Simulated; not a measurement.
H6OSn

The calculation's input:

```
crystal:
  periodic: [false, false, false]
  atoms:
    - {symbol: Sn, position_ang: [0.648339, -0.365940, 0.364881]}
    - {symbol: O, position_ang: [-1.382046, 0.239141, -0.131264]}
    - {symbol: H, position_ang: [1.041222, -1.887924, -0.282255]}
    - {symbol: H, position_ang: [0.116205, -0.568573, 1.989104]}
    - {symbol: H, position_ang: [1.894492, 0.799026, 0.387964]}
    - {symbol: H, position_ang: [-0.723731, 0.471943, -1.093598]}
    - {symbol: H, position_ang: [0.210770, 0.340197, -1.566507]}
    - {symbol: H, position_ang: [-1.805152, 0.972230, 0.331675]}
basis:
  gaussian: {orbitals: def2-TZVPP}
hamiltonian: {xc: pbe0, dispersion: d4}
output: {orbitals: {seedname: orbitals}}
```

Run with:

```sh
dft run in.yaml --threads 2 --pin off --events-out ev --progress --plain --max-ram 4352MiB
```

A transition-state structure; geometry: PBE0-D4/def2-TZVP; core potentials replace the inner electrons of Sn.

All numbers below come from an electronic-structure code, RKS PBE0-D4/def2-TZVPP.

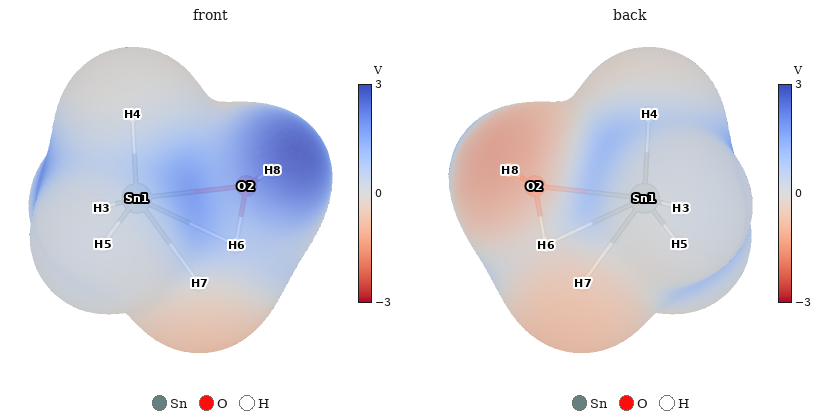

Figure 1. The electrostatic potential painted on the density surface at 0.002 e/bohr³, seen from the front and from behind; the colour scale runs from red (negative) to blue (positive).

Describe the electrostatic potential map.

Answer. The most negative region (about −1.1 V, or −25 kcal/mol for a unit charge) lies over O2, the most positive (about +2.6 V, or +60 kcal/mol for a unit charge) over H8. O2 is a likely acceptor of a hydrogen bond.

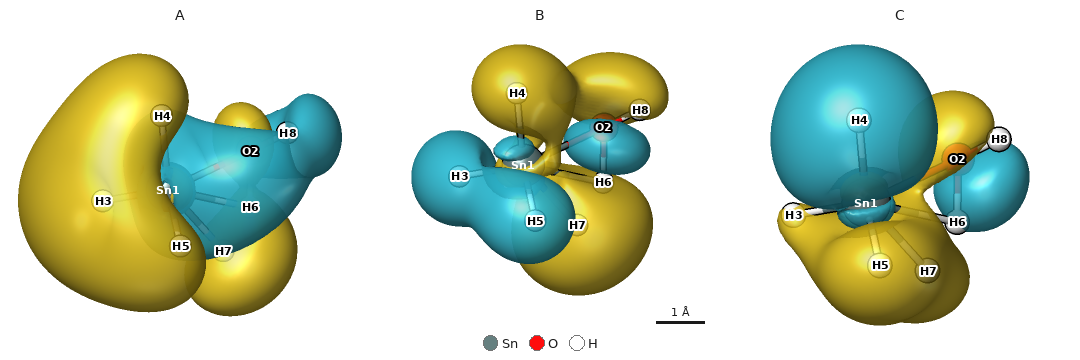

Figure 2. Three frontier orbitals at ±0.06 Å⁻³ᐟ² (yellow and cyan are the two phases), in no order.

Which picture is the HOMO−1, the HOMO and the LUMO?

Answer. C is the HOMO−1 (−8.92 eV). It lies mainly on Sn1 (about 35 %), H4 (about 35 %), O2 (about 15 %) and H5 (about 5 %). B is the HOMO (−7.30 eV). It lies mainly on H7 (about 30 %), O2 (about 25 %), Sn1 (about 15 %) and H6 (about 10 %). A is the LUMO (−0.66 eV). By Hirshfeld shares it lies mainly on Sn1 (about 55 %), O2 (about 10 %), H7 (about 5 %), H5 (about 5 %) and H4 (about 5 %).

What is the HOMO–LUMO gap?

Answer. 6.64 eV between the orbital energies.

The PBE0-D4/def2-TZVPP run behind this (8 atoms in its input) took 2.7 s of wall time on 2 threads of Arm Neoverse V1. The host was shared, so the time is rough. The program was a development build.
